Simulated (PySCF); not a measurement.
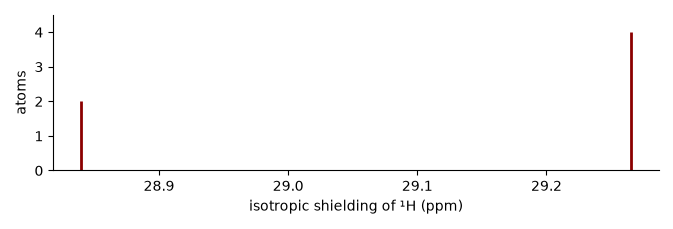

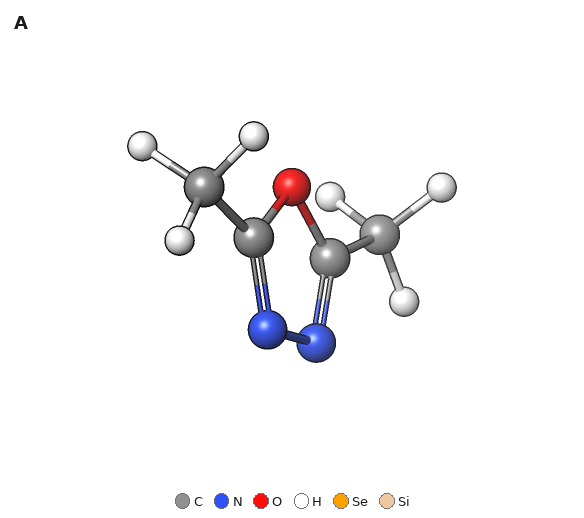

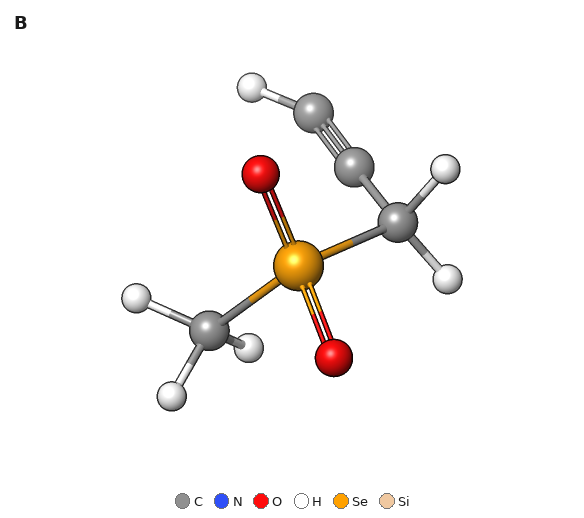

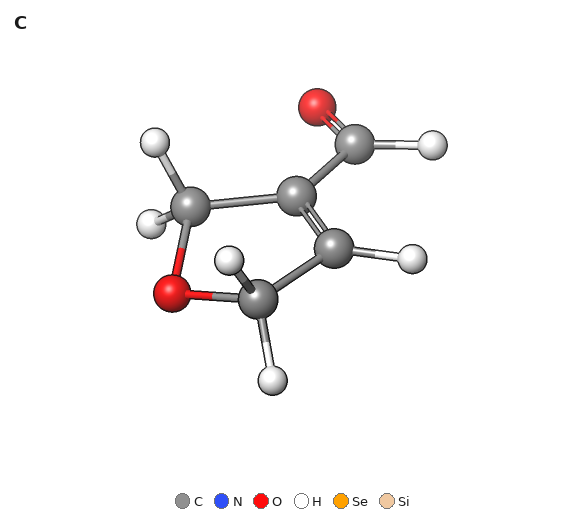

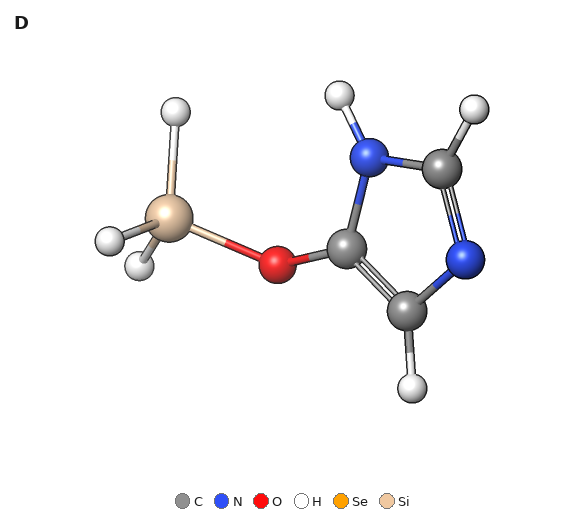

The sticks are computed shieldings of one of the molecules, for one fixed geometry (GFN2-xTB) without averaging over rotations. Low shielding means a high chemical shift. Method: GIAO PBE0/pcSseg-1 NMR shielding, non-relativistic, gas phase (PySCF 2.14.0).

Match the spectrum to a structure.

A, `Cc1nnc(C)o1`. Its 6 H atoms give lines at 28.84 (2 atoms), 29.27 (4 atoms) ppm.

Timing: 4 timed runs behind this (PBE0/pcSseg-1 NMR shielding; inputs of 13 atoms) took 35 to 53 s of wall time each, on one thread (processor not recorded).
